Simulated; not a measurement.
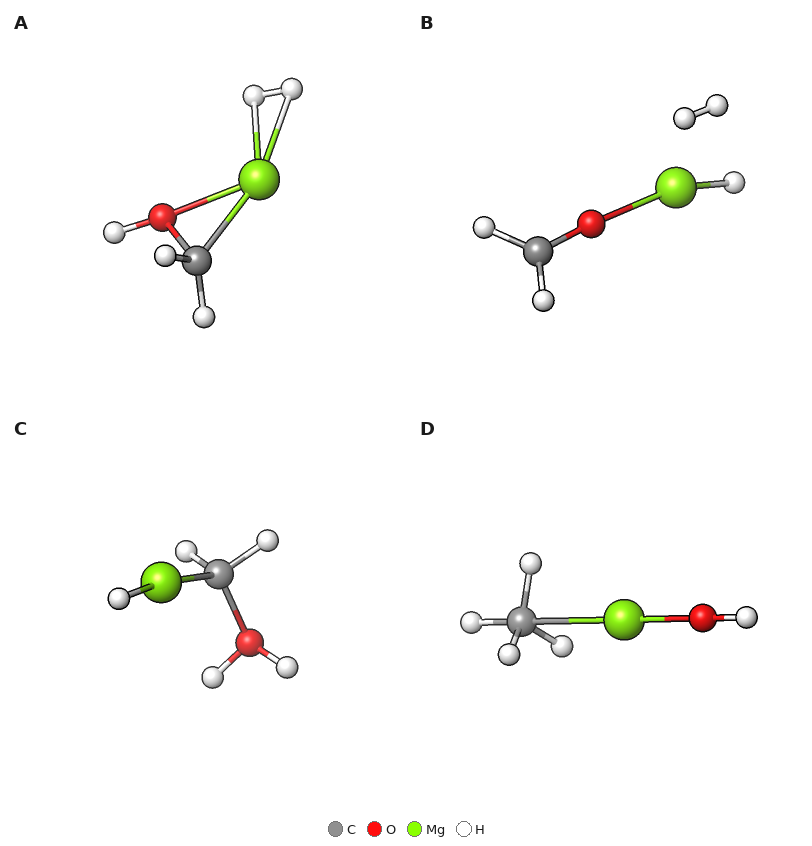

4 stationary structures of one formula. Charge +1, singlet. Geometries: PBE0-D4/def2-TZVP. Electronic energies: r2SCAN-D4/def2-TZVPP, without zero-point energy. No frequency run is at hand to confirm each as a minimum. Each is one conformer, not always the lowest.

> Rank them by energy, lowest first.

D is lowest; B lies 48.9 kcal/mol above it, A lies 58.2 kcal/mol above it (Cs), C lies 74.3 kcal/mol above it (Cs).

Time and hardware: 4 timed runs behind this (r2SCAN-D4/def2-TZVPP) took 1.6 to 1.8 s of wall time each, on 2 threads of Intel Xeon Platinum 8488C. Shared hosts; development build.
